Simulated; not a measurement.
**HfGe2N4 monolayer in a perpendicular field**

What dipole does a perpendicular field induce in the HfGe2N4 monolayer, and does the gap follow? A positive field points along +c.

Main program and level: unnamed code; plane-wave DFT, PBE-D3(BJ), built-in PAW (set soft_1); PAW set soft_1.

## Step 1: Starting point

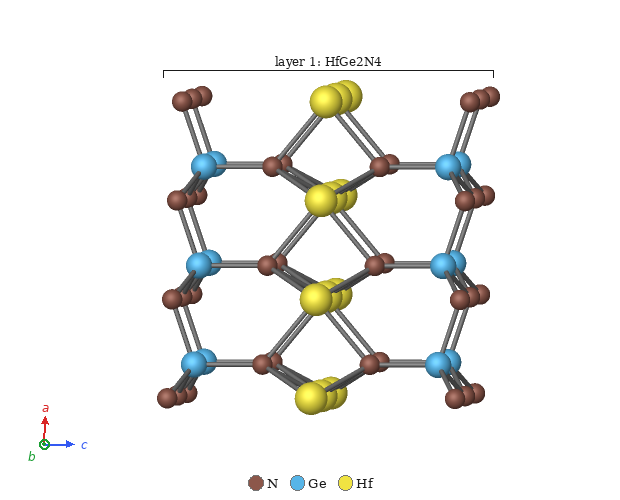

The starting structure, seen from the side, with the c axis across the page (nitrogen brown, germanium blue, hafnium yellow). 3×2×1 cells are drawn. Bonds to atoms that aren't drawn are left out. Some periodic images of atoms are drawn too.

The cell holds 7 atoms: 4 N, 2 Ge and 1 Hf. Its edges and angles: a = 3.020 Å, b = 3.020 Å, c = 46.447 Å, α = 90.0°, β = 90.0°, γ = 120.0°. Vacuum lies along c.

Structure file:

```xyz
7
Lattice="3.0200 0.0000 0.0000 -1.5100 2.6154 0.0000 0.0000 0.0000 46.4470" Properties=species:S:1:pos:R:3
N     0.0000    0.0000   19.3500
Ge    0.0000    1.7436   19.9378
N     0.0000    1.7436   21.7778
Hf    0.0000    0.0000   23.2235
N     0.0000    1.7436   24.6692
Ge    0.0000    1.7436   26.5092
N     0.0000    0.0000   27.0970
```

## Step 2: Relaxation

The starting cell is a guess, so the in-plane lattice and the atoms are relaxed first, with the slab cut off from its images along the normal.

File input.yaml:

```yaml
crystal:
  lattice:
    - [3.02, 0.0, 0.0]
    - [-1.51, 2.6153967194, 0.0]
    - [0.0, 0.0, 46.4469581177]
  atoms:
    - { symbol: "N", position: [0.0, 0.0, 0.4166042467] }
    - { symbol: Ge, position: [0.3333333333, 0.6666666667, 0.4292587703] }
    - { symbol: "N", position: [0.3333333333, 0.6666666667, 0.4688738511] }
    - { symbol: Hf, position: [0.0, 0.0, 0.5] }
    - { symbol: "N", position: [0.3333333333, 0.6666666667, 0.5311261489] }
    - { symbol: Ge, position: [0.3333333333, 0.6666666667, 0.5707412297] }
    - { symbol: "N", position: [0.0, 0.0, 0.5833957533] }
  periodic: [true, true, false]
kpoints:
  mp_grid: { grid: [12, 12, 1] }
hamiltonian:
  xc: pbe
  dispersion: d3bj
  pseudopotentials: { kind: paw, paw: { folder: soft_1 } }
scf:
  occupations: { method: fermi_dirac, width: 0.05 }
  convergence: { dr2_threshold: 1.0e-09 }
relax:
  f_tol: 0.004
  max_steps: 90
  cell: {}
output:
  write_potential: true
  write_density: true
  volumetric_format: npy
```

The run is started by

```console
dft run input.yaml --threads 2 --pin off --max-ram 3072MiB --backend cpu --events-out ev --progress --plain --runs-dir out
```

Numbers of over 12 decimals in the logs are rounded to 6 here.

Log:

```text
Warning: relax.cell: scf.convergence.dr2_threshold = 1e-9 eV is looser than the 2.22254309702e-10 eV advised for a relaxation that steers and ends on the stress (1e-10 eV for each atom of the cell: 7, times the square of relax.cell.stress_2d_tol = 0.05 N/m over 17.7 Å (the atoms' height at the walk's start and 5 Å past either face), 2.817e-2 GPa, over a crystal's default 0.05). What an SCF threshold leaves in a stress goes as its square root, and in the free energy as the threshold itself, and one threshold admits the most on a small cell: [figures from the program's tests cut] Set scf.convergence.dr2_threshold to 2.22254309702e-10 eV or tighter. [rest of the remark cut]
Engine: dft, aarch64-unknown-linux-gnu
Pseudopotentials: kind: paw
Pseudopotential: N, paw, valence charge 5, recommended cutoff 420 eV (normal), soft_1/N.paw
Pseudopotential: Ge, paw, valence charge 14, recommended cutoff 420 eV (normal), soft_1/Ge.paw
Pseudopotential: Hf, paw, valence charge 26, recommended cutoff 420 eV (normal), soft_1/Hf.paw
Functional definition: PBE
  parameter kappa = 0.804
  parameter beta = 0.066725
  exchange = pbe_x(kappa = kappa, mu = beta*pi^2/3)
  correlation = pbe_c(beta = beta)
Crystal: 7 atoms, lattice volume = 366.861 Å³
Basis set: ecut = 420 eV, 7031 PW (Γ), exchange–correlation on 48×48×640 points (8 copies of the dense FFT grid, shifted against one another)
Bands: 45, of which v1, the nominal top of the filled ones, is band 37 counted from 1 (36 counted from 0)
Symmetry: 12 space group operations
Space group: P-6m2 (ITA 187), of the structure as read, at distance tolerance 7.2e-5 Å
k-points: 19 of 144 (time reversal used)
Non-local potential: N, projectors of the file, l = 0: 2, l = 1: 2, l = 2: 1
Non-local potential: Ge, projectors of the file, l = 0: 2, l = 1: 2, l = 2: 3, l = 3: 1
Non-local potential: Hf, projectors of the file, l = 0: 3, l = 1: 2, l = 2: 2, l = 3: 3
PAW form: soft (Blöchl's): semilocal exchange-correlation on the pseudo side does not see the compensation charge
PAW one-centre angular grid: N, 110 points (default); XC on 64 Gauss nodes
PAW one-centre angular grid: Ge, 590 points (default); XC on 64 Gauss nodes
PAW one-centre angular grid: Hf, 590 points (default); XC on 64 Gauss nodes
Initial density: superposition of atomic densities (neutral atoms: chi_scale 0, normalization atom)
Initial wavefunctions: pseudopotential atomic-orbital guess
Functional: x = pbe(κ = 0.804, μ = 0.219515), c = pbe(β = 0.066725)
SCF iter   1: F=—  HF=-25859.413790 eV  |F-HF|=—  |Δ(HF+E_count)|=         —  Δρ=8.33e-2  dr2=3.01e1  ethr=3.10e-3  ⟨swp⟩=10.3  Hψ=5265  notcnv=0  defer=17
preconditioner: auto → Resta (q_TF=auto, 2.089 Å⁻¹)  ε∞=1.7  [insulator: Δε(μ)=3.112 eV  Ē_g=19.051 eV  σ=0.050 eV  W_gap=1.00  n_scr=30 (ndim 8)  ℏωp=16.5 eV  f_vac=0.759  D(μ)=0.00/eV (n_scr^D=0)  ε∞_Penn≈1.7  vacuum switching on, ρ_ref=2.6e-2 e/Å³]
SCF iter   2: F=—  HF=-25853.718836 eV  |F-HF|=—  |Δ(HF+E_count)|=    5.69e0  Δρ=5.39e-2  dr2=2.70e1  ethr=3.10e-3  ⟨swp⟩=5.9  Hψ=2806  notcnv=0  defer=57
preconditioner: auto → LDOS  [metal: Δε(μ)=0.033 eV  Ē_g=19.651 eV  σ=0.050 eV  W_gap=0.16  n_scr=30 (ndim 8)  ℏωp=16.5 eV  f_vac=0.763  D(μ)=6.75/eV (n_scr^D=26)  β→1.0]
SCF iter   3: F=—  HF=-25851.458069 eV  |F-HF|=—  |Δ(HF+E_count)|=    2.26e0  Δρ=1.32e-2  dr2=8.86e-1  ethr=3.10e-3  ⟨swp⟩=5.2  Hψ=2256  notcnv=0  defer=42
SCF iter   4: F=—  HF=-25851.457789 eV  |F-HF|=—  |Δ(HF+E_count)|=   2.79e-4  Δρ=1.15e-2  dr2=6.83e-1  ethr=1.20e-3  ⟨swp⟩=4.4  Hψ=2023  notcnv=0  defer=44
SCF iter   5: F=—  HF=-25851.323099 eV  |F-HF|=—  |Δ(HF+E_count)|=   1.35e-1  Δρ=2.54e-3  dr2=1.09e-1  ethr=9.24e-4  ⟨swp⟩=4.7  Hψ=1853  notcnv=0  defer=44
SCF iter   6: F=—  HF=-25851.310566 eV  |F-HF|=—  |Δ(HF+E_count)|=   1.25e-2  Δρ=1.09e-3  dr2=6.35e-3  ethr=1.48e-4  ⟨swp⟩=5.0  Hψ=1892  notcnv=0  defer=44
SCF iter   7: F=—  HF=-25851.310215 eV  |F-HF|=—  |Δ(HF+E_count)|=   3.51e-4  Δρ=3.79e-4  dr2=1.92e-4  ethr=8.58e-6  ⟨swp⟩=3.1  Hψ=1912  notcnv=0  defer=44
SCF iter   8: F=—  HF=-25851.310429 eV  |F-HF|=—  |Δ(HF+E_count)|=   2.14e-4  Δρ=1.45e-4  dr2=2.22e-4  ethr=2.60e-7  ⟨swp⟩=3.8  Hψ=2122  notcnv=0  defer=44
SCF iter   9: F=—  HF=-25851.310406 eV  |F-HF|=—  |Δ(HF+E_count)|=   2.32e-5  Δρ=3.60e-5  dr2=1.59e-5  ethr=2.60e-7  ⟨swp⟩=3.1  Hψ=1452  notcnv=0  defer=44
SCF iter  10: F=—  HF=-25851.310441 eV  |F-HF|=—  |Δ(HF+E_count)|=   3.53e-5  Δρ=1.11e-5  dr2=1.02e-6  ethr=2.15e-8  ⟨swp⟩=3.7  Hψ=1947  notcnv=0  defer=44
SCF iter  11: F=—  HF=-25851.310498 eV  |F-HF|=—  |Δ(HF+E_count)|=   5.69e-5  Δρ=4.15e-6  dr2=4.67e-8  ethr=1.37e-9  ⟨swp⟩=3.5  Hψ=1971  notcnv=0  defer=44
SCF iter  12: F=—  HF=-25851.310498 eV  |F-HF|=—  |Δ(HF+E_count)|=   9.41e-8  Δρ=1.65e-6  dr2=1.08e-8  ethr=6.31e-11  ⟨swp⟩=3.6  Hψ=1870  notcnv=0  defer=44
SCF iter  13: F=—  HF=-25851.310498 eV  |F-HF|=—  |Δ(HF+E_count)|=   1.05e-8  Δρ=5.81e-7  dr2=1.89e-9  ethr=1.47e-11  ⟨swp⟩=3.5  Hψ=1881  notcnv=0  defer=44
SCF iter  14: F=-25851.310498 eV  HF=-25851.310498 eV  |F-HF|=3.21e-9  |Δ(HF+E_count)|=   1.92e-9  Δρ=2.58e-7  dr2=1.55e-10  ethr=1.35e-12  ⟨swp⟩=13.4  Hψ=7312  notcnv=0
SCF 1 converged in 14 iterations: F = -25851.310498 eV  dr2 = 1.55e-10
  greatest PAW one-centre occupation: 0.999 electrons in one spin orbital (limit 2), on the Hf atom at site 3 (counted from 0), in its partial waves of l = 0
relax step   1: F+E_penalty+E_count = -25851.31049843 eV  Δ(F+E_penalty+E_count) = +0.000e0 eV  max|allowed force component| = 4.091e0 eV/Å  Δτ_max = 0.0000 Å  P = +17.378 N/m  Ω = 366.861 Å³  fix = [c, alpha, beta]  reactions: c +0.000 N/m  (14 SCF iters, accepted)
Crystal: 7 atoms, lattice volume = 378.966 Å³
Basis set: ecut = 420 eV, 7367 PW (Γ), exchange–correlation on 48×48×640 points (8 copies of the dense FFT grid, shifted against one another)
Initial density: handed on by an earlier stage of this run
Initial wavefunctions: those handed on with the density
iter 1 solved again at ethr=1.64e-3 eV; its pass at ethr=3.10e-3 eV (dr2=1.21e0 eV) is discarded
SCF iter   1: F=—  HF=-25852.707384 eV  |F-HF|=—  |Δ(HF+E_count)|=         —  Δρ=1.81e-2  dr2=1.22e0  ethr=1.64e-3  ⟨swp⟩=2.7  Hψ=6107  notcnv=0  defer=1
preconditioner: auto → Resta (q_TF=auto, 2.078 Å⁻¹)  ε∞=1.7  [insulator: Δε(μ)=1.529 eV  Ē_g=19.661 eV  σ=0.050 eV  W_gap=1.00  n_scr=30 (ndim 8)  ℏωp=16.2 eV  f_vac=0.776  D(μ)=0.00/eV (n_scr^D=0)  ε∞_Penn≈1.7  vacuum switching on, ρ_ref=2.8e-2 e/Å³]
SCF iter   2: F=—  HF=-25852.488602 eV  |F-HF|=—  |Δ(HF+E_count)|=   2.19e-1  Δρ=8.17e-3  dr2=3.99e-1  ethr=1.64e-3  ⟨swp⟩=5.0  Hψ=2216  notcnv=0  defer=36
[...]
relax step   5: F+E_penalty+E_count = -25852.54135715 eV  Δ(F+E_penalty+E_count) = -7.857e-4 eV  max|allowed force component| = 7.577e-3 eV/Å  Δτ_max = 0.0070 Å  P = -0.005 N/m  Ω = 394.062 Å³  energy of the carried Pulay correction = -1.293e-2 eV  fix = [c, alpha, beta]  reactions: c -0.000 N/m  (10 SCF iters, accepted)
[...]
relax step   6: F+E_penalty+E_count = -25852.54136903 eV  Δ(F+E_penalty+E_count) = -1.189e-5 eV  max|allowed force component| = 6.143e-4 eV/Å  Δτ_max = 0.0005 Å  P = -0.005 N/m  Ω = 394.045 Å³  energy of the carried Pulay correction = -1.293e-2 eV  fix = [c, alpha, beta]  reactions: c -0.000 N/m  (6 SCF iters, accepted)
[...]
relax step   7: F+E_penalty+E_count = -25852.56183441 eV  Δ(F+E_penalty+E_count) = -2.047e-2 eV  max|allowed force component| = 3.470e-3 eV/Å  Δτ_max = 0.0000 Å  P = +0.430 N/m  Ω = 394.045 Å³  fix = [c, alpha, beta]  reactions: c +0.000 N/m  stress off target by 4.30e-1 N/m on what of the cell is left free  SCF on the basis re-selected at this cell (its energy is not comparable with the rows above)  (7 SCF iters)
[...]
relax step   8: F+E_penalty+E_count = -25852.56172651 eV  Δ(F+E_penalty+E_count) = +1.079e-4 eV  max|allowed force component| = 7.047e-4 eV/Å  Δτ_max = 0.0016 Å  P = +0.017 N/m  Ω = 394.684 Å³  energy of the carried Pulay correction = -3.007e-4 eV  fix = [c, alpha, beta]  reactions: c +0.000 N/m  (8 SCF iters, accepted)
iter 1 solved again at ethr=8.51e-8 eV; its pass at ethr=3.10e-3 eV (dr2=6.30e-5 eV) is discarded
SCF iter   1: F=—  HF=-25852.561462 eV  |F-HF|=—  |Δ(HF+E_count)|=         —  Δρ=2.84e-5  dr2=7.91e-8  ethr=8.51e-8  ⟨swp⟩=6.8  Hψ=9849  notcnv=0
preconditioner: auto → Resta (q_TF=auto, 2.064 Å⁻¹)  ε∞=1.7  [insulator: Δε(μ)=1.639 eV  Ē_g=19.455 eV  σ=0.050 eV  W_gap=1.00  n_scr=30 (ndim 8)  ℏωp=15.9 eV  f_vac=0.774  D(μ)=0.00/eV (n_scr^D=0)  ε∞_Penn≈1.7  vacuum switching on, ρ_ref=2.7e-2 e/Å³]
SCF iter   2: F=—  HF=-25852.561768 eV  |F-HF|=—  |Δ(HF+E_count)|=   3.06e-4  Δρ=1.43e-5  dr2=3.26e-8  ethr=1.07e-10  ⟨swp⟩=4.9  Hψ=2739  notcnv=0
SCF iter   3: F=—  HF=-25852.561951 eV  |F-HF|=—  |Δ(HF+E_count)|=   1.83e-4  Δρ=5.99e-6  dr2=1.09e-8  ethr=4.41e-11  ⟨swp⟩=4.3  Hψ=2174  notcnv=0
SCF iter   4: F=—  HF=-25852.562029 eV  |F-HF|=—  |Δ(HF+E_count)|=   7.80e-5  Δρ=6.69e-7  dr2=2.78e-9  ethr=1.48e-11  ⟨swp⟩=4.1  Hψ=1697  notcnv=0
iter 5 met the thresholds in force, and the SCF goes on: an eigenvalue changes by 1.67 meV, over its tolerance of 1.15 meV (output.eigenvalues, Limitations)
SCF iter   5: F=-25852.562032 eV  HF=-25852.562032 eV  |F-HF|=1.68e-7  |Δ(HF+E_count)|=   2.55e-6  Δρ=1.53e-7  dr2=2.55e-10  ethr=1.35e-12  ⟨swp⟩=22.4  Hψ=8016  notcnv=0
iter 6 met the thresholds in force, and the SCF goes on: an eigenvalue changes by 1.34 meV, over its tolerance of 1.04 meV (output.eigenvalues, Limitations)
SCF iter   6: F=-25852.562032 eV  HF=-25852.562032 eV  |F-HF|=7.40e-8  |Δ(HF+E_count)|=   9.43e-8  Δρ=7.41e-8  dr2=2.67e-11  ethr=1.00e-12  ⟨swp⟩=9.8  Hψ=5704  notcnv=0
Mixer restart at iter 6: flushing history
SCF iter   7: F=-25852.562032 eV  HF=-25852.562032 eV  |F-HF|=1.09e-10  |Δ(HF+E_count)|=   7.37e-8  Δρ=1.51e-7  dr2=1.07e-10  ethr=1.00e-12  ⟨swp⟩=9.9  Hψ=5993  notcnv=0
SCF 9 converged in 7 iterations: F = -25852.562032 eV  dr2 = 1.07e-10
relax step   9: F+E_penalty+E_count = -25852.56203201 eV  Δ(F+E_penalty+E_count) = -3.055e-4 eV  max|allowed force component| = 7.464e-4 eV/Å  Δτ_max = 0.0000 Å  P = +0.019 N/m  Ω = 394.684 Å³  fix = [c, alpha, beta]  reactions: c +0.000 N/m  stress off target by 1.87e-2 N/m on what of the cell is left free  SCF on the basis re-selected at this cell (its energy is not comparable with the rows above)  (7 SCF iters)
basis re-selected at this cell: Δ(F+E_penalty+E_count) = -3.055e-4 eV, ΔP = +0.002 N/m vs the last step (what re-selecting the basis moved, of the pressure what is left beyond the Pulay correction that the steps carried, after the strain that the cell walked since its last selection, with what the two solves' SCF thresholds leave and, on support functions, any second-order correction that the steps lacked; it is no m [...]
WARN: The output density's exchange-correlation potential varies sharply where the density is thin. Do not read a vacuum level from v_tot or v_xc, or from such a field of the output density. On a cell that repeats whose density bears no net charge and no dipole along the vacuum's axis use v_es (v_loc + v_h of the components); under efield.dipole_correction with no amplitude use v_es + v_field, which holds any externa [...]
SCF converged after 7 iterations
an eigenvalue changed by more than its tolerance at an iteration that met the thresholds in force, so the SCF went on 2 times, its first undamped step at iteration 6: the last check found none over its tolerance
Free energy (F): -25852.562032 eV
Harris-Foulkes:  -25852.562032 eV  (|F-HF|=1.09e-10)
Internal energy: -25852.562032 eV  (E = F + TS)
E sigma→0 (E₀):  -25852.562032 eV
Fermi energy:    -5.923820 eV
--- Per-component energies (eV) ---
  E_band       = -1618.789692
  E_kinetic    = 1107.583075
  E_local      = -526817.271329  (includes V_loc(G=0)·N_el)
  E_nonlocal   = 648.699238
  E_hartree    = 262437.273224
  E_xc         = -645.639579
  E_vxc        = -684.285250  (∫ρ·V_xc dr)
  E_paw        = -12250.258848  (= ΣΔE_a)
  E_vpaw       = -748.064415  (= ΣTr[D̂ρ^β])
  E_aug_tail   = 0.003549  (compensation charges beyond the density's cutoff)
  E_ewald      = 249668.566790
  E_disp       = -1.518152  (pairwise vdW)
  E_smearing   = -0.000000  (= −TS)
  E_closure    = 0.000000  (closes the sum)
  Σ components = -25852.562032   (vs F -25852.562032, Δ=0.00e0)
--- Forces (eV/Å), atoms counted from 1 ---
  atom   1  N      0.00000000    -0.00000000     0.00020349
  atom   2  Ge     0.00000000     0.00000000     0.00074636
  atom   3  N     -0.00000000    -0.00000000    -0.00032368
  atom   4  Hf     0.00000000    -0.00000000    -0.00000000
  atom   5  N      0.00000000    -0.00000000     0.00032368
  atom   6  Ge     0.00000000     0.00000000    -0.00074636
  atom   7  N      0.00000000    -0.00000000    -0.00020349
  max |Σ_I F_I| component: 9.81e-16 eV/Å
--- 2D stress c σ (N/m, compression-positive) ---
        0.018690       0.000000       0.000000
        0.000000       0.018690       0.000000
        0.000000       0.000000       0.000000
  P = ½ c Tr σ = 0.0187 N/m
--- Band table (eV; the first three rows and the last of 19) ---
  k-point 0: bands = [... 33 lower, -8.3674, -7.3527, -7.3527, -7.0794, -5.1494, -4.0915, -2.4260, -1.5100, ... 4 higher]
  k-point 1: bands = [... 33 lower, -8.3967, -7.5165, -7.4575, -6.8985, -4.6494, -3.7272, -2.8254, -1.1142, ... 4 higher]
  k-point 2: bands = [... 33 lower, -8.2331, -7.7716, -7.7289, -6.9019, -4.0974, -3.2756, -3.0581, -0.7140, ... 4 higher]
  k-point 18: bands = [... 33 lower, -8.9771, -8.8270, -7.4779, -6.7887, -4.2264, -1.7698, -0.7011, -0.6910, ... 4 higher]
  the weakly bound empty levels are not read free of the cell's end (no_gap_told)
--- Relaxed structure (7 steps of the walk, 7 accepted, 2 SCFs on fresh bases) ---
  F+E_penalty+E_count = -25852.56203201 eV   max|allowed force component| = 7.464e-4 eV/Å   (the final SCF, on the basis selected at the relaxed cell)
  cell:  # Å, volume = 394.6843 Å³
    - [3.132427, 0, 0.0]
    - [-1.566214, 2.712761, 0.0]
    - [0.0, 0.0, 46.4469581177]
  atoms:
    - { symbol: N, position: [1.0573552618554993e-17, -5.135725556199063e-17, 0.421033] }
    - { symbol: Ge, position: [0.333333, 0.666667, 0.433494] }
    - { symbol: N, position: [0.333333, 0.666667, 0.473754] }
    - { symbol: Hf, position: [1.0573552618555e-17, -5.135725556199063e-17, 0.500000] }
    - { symbol: N, position: [0.333333, 0.666667, 0.526246] }
    - { symbol: Ge, position: [0.333333, 0.666667, 0.566506] }
    - { symbol: N, position: [1.0573552618554993e-17, -5.135725556199063e-17, 0.578967] }
```

Elapsed: 3.3 min, on 2 threads of Arm Neoverse V2, shared host; peak memory 0.73 GiB; 6.6 min of CPU time.

The steps of the relaxation:

| step | energy less that of the first step (eV) | largest force component (eV/Å) | volume (Å³) |
| --- | --- | --- | --- |
| 1 | 0.0000 | 4.0908 | 366.86 |
| 2 | -1.1185 | 0.3416 | 378.97 |
| 3 | -1.2261 | 0.2305 | 391.85 |
| 4 | -1.2301 | 0.1121 | 393.78 |
| 5 | -1.2309 | 0.0076 | 394.06 |
| 6 | -1.2309 | 0.0006 | 394.05 |
| 7* | -1.2513 | 0.0035 | 394.05 |
| 8 | -1.2512 | 0.0007 | 394.68 |
| 9* | -1.2515 | 0.0007 | 394.68 |

Relaxation steps marked * repeat the geometry before them on a plane-wave basis chosen anew for their cell, so energy and pressure can jump there.

The run keeps the 12 symmetry operations that it works with, so distortions that break them were not tested.

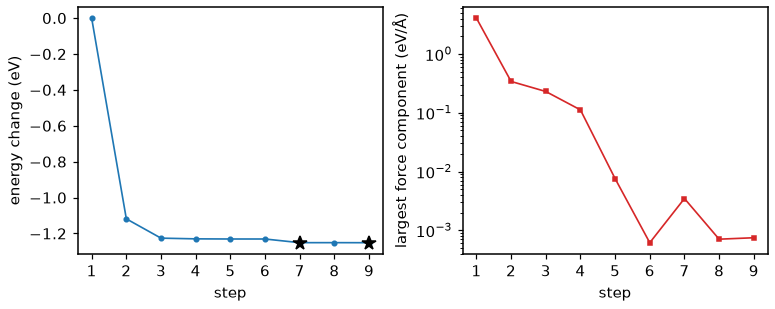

Energy and largest force along the relaxation. Stars mark steps on a basis chosen anew.

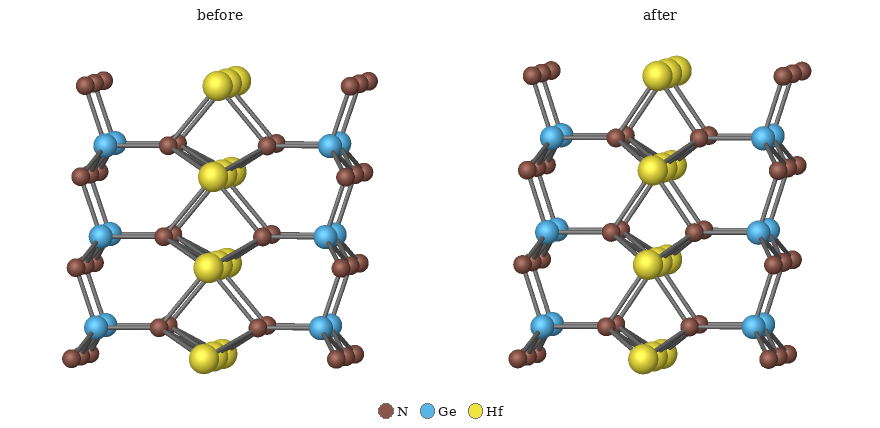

Before and after, at one scale. Bonds to atoms that aren't drawn are left out.

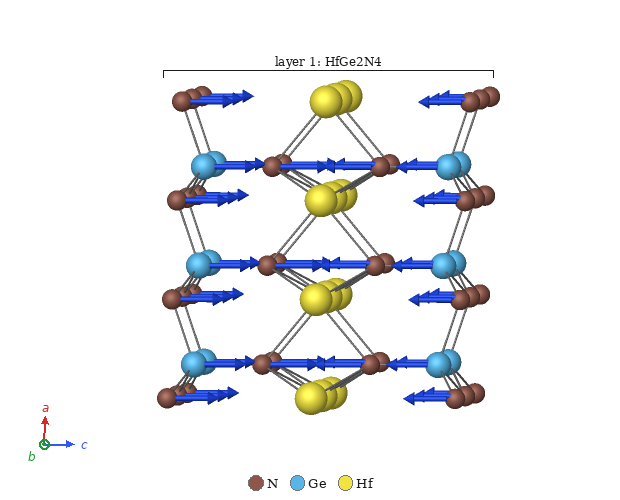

Displacements in the relaxation, exaggerated, measured against the changing cell; the longest in the cell stands for 0.23 Å. Bonds to atoms that aren't drawn are left out. 3×2×1 cells are drawn. Some periodic images of atoms are drawn too.

| cell as run | before | after | change |
| --- | --- | --- | --- |
| a (Å) | 3.020 | 3.132 | +3.7 % |
| b (Å) | 3.020 | 3.132 | +3.7 % |

The atoms that moved most (Å, along periodic axes as changes of fractional coordinates times the final cell, across vacuum about the mean position):

| atom | dx | dy | dz | length |
| --- | --- | --- | --- | --- |
| N3 | 0.000 | 0.000 | 0.227 | 0.227 |
| N5 | 0.000 | 0.000 | -0.227 | 0.227 |
| N7 | 0.000 | 0.000 | -0.206 | 0.206 |
| N1 | 0.000 | 0.000 | 0.206 | 0.206 |
| Ge6 | 0.000 | 0.000 | -0.197 | 0.197 |
| Ge2 | 0.000 | 0.000 | 0.197 | 0.197 |

The relaxed structure:

```cif
data_structure
_symmetry_space_group_name_H-M 'P 1'
_symmetry_Int_Tables_number 1
_cell_length_a 3.1324
_cell_length_b 3.1324
_cell_length_c 46.4470
_cell_angle_alpha 90.000
_cell_angle_beta 90.000
_cell_angle_gamma 120.000
_cell_volume 394.68
loop_
_atom_site_label
_atom_site_type_symbol
_atom_site_fract_x
_atom_site_fract_y
_atom_site_fract_z
_atom_site_occupancy
N1 N 0.00000 0.00000 0.42103 1
Ge2 Ge 0.33333 0.66667 0.43349 1
N3 N 0.33333 0.66667 0.47375 1
Hf4 Hf 0.00000 0.00000 0.50000 1
N5 N 0.33333 0.66667 0.52625 1
Ge6 Ge 0.33333 0.66667 0.56651 1
N7 N 0.00000 0.00000 0.57897 1
```

The lattice constant a goes from 3.020 to 3.132 Å.

(Part 1 of 2 ends here.)

[Logs are printed without paths, hosts, clocks, repeated set-up lines and the standing remarks that a program may print on its own settings, such as how far it seeks lower states.]

[Hosts, paths, dates, database ids (printed as entryN), source tags and the programs' standing remarks are cut or masked in the printed files.]

[Maps of the electrostatic potential energy from the program leave out the sawtooth potential of an applied field or a dipole correction, so their vacuum need not be flat; planar profiles and work functions include it.]
